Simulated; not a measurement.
## Single-point calculation, with input and output: YbSn₃

System: YbSn₃ (Pm-3m, 4 atoms in the cell).
Method: DFT, PBE, plane waves, PAW, spin-orbit coupling, Ueff = 4 eV on Sn g.

The structure was built on a prototype by a generator; it need not be a known phase.

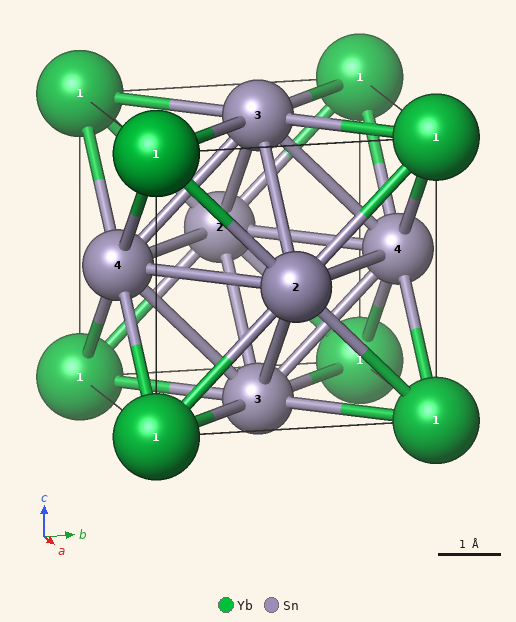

Figure 1. The structure (ball-and-stick view of the cell of the calculation, seen slightly off an axis; atoms are numbered from 1 in the order of the input).

### The input
```yaml
crystal:
  lattice:
    - [4.6829987842, 0.0, 0.0]
    - [0.0, 4.6829987842, 0.0]
    - [0.0, 0.0, 4.6829987842]
  atoms:
    - { symbol: Yb, position: [0.0, 0.0, 0.0] }
    - { symbol: Sn, position: [0.0, 0.5, 0.5] }
    - { symbol: Sn, position: [0.5, 0.5, 0.0] }
    - { symbol: Sn, position: [0.5, 0.0, 0.5] }
basis:
  ecutwfc: 420
  ecutrho_ratio: 4
kpoints:
  mp_grid: { grid: [6, 6, 6] }
hamiltonian:
  xc: pbe
  hubbard: { sites: [{ species: Sn, l: g, u_eff: 4.0 }] }
scf:
  occupations: { method: gaussian, width: 0.05 }
  max_iter: 75
output:
  forces: true
  stress: true
magnetization:
  noncollinear: true
  spin_orbit: true
```

Launched with:
```bash
dft run input.yaml --threads 8 --pin off --max-ram 15360MiB --backend cpu --events-out ev --progress --plain --runs-dir out
```

### The program's output
```
Error: YAML parse error: error: line 18 column 12: hamiltonian.hubbard: unknown variant `g`, expected one of `s`, `p`, `d`, `f`
  --> <input>:18:12
   |
16 | hamiltonian:
17 |   xc: pbe
18 |   hubbard: { sites: [{ species: Sn, l: g, u_eff: 4.0 }] }
   |            ^ hamiltonian.hubbard: unknown variant `g`, expected one of `s`, `p`, `d`, `f`
19 | scf:
20 |   occupations: { method: gaussian, width: 0.05 }
   |
```

### Outcome

| quantity | value |
| --- | --- |
| outcome | refused by the program |
| space group (tolerance 0.01 Å) | Pm-3m (221) |
| hardware | 8 threads of Arm Neoverse V1, 24 GiB of memory available, shared host |

### Diagnosis

This input holds a deliberate fault: a U on a shell that isn't there (`hamiltonian.hubbard`). The program refused the input: “YAML parse error: error: line 18 column 12: hamiltonian.hubbard: unknown variant `g`, expected one of `s`, `p`, `d`, `f` --> <input>:18:12 | 16 | hamiltonian: 17 | xc: pbe 18 | hubbard: { sites: [{ species: Sn, l: g, u_eff: 4.0 }] } | ^ hamiltonian.hubbard: unknown variant `g`, expected one of `s`, `p`, `d`, `f` 19 | …”

Run time: the run behind this (4 atoms in its input) lasted 0.02 s of wall time on 8 threads of Arm Neoverse V1. The machine was shared, and the program was a development build.
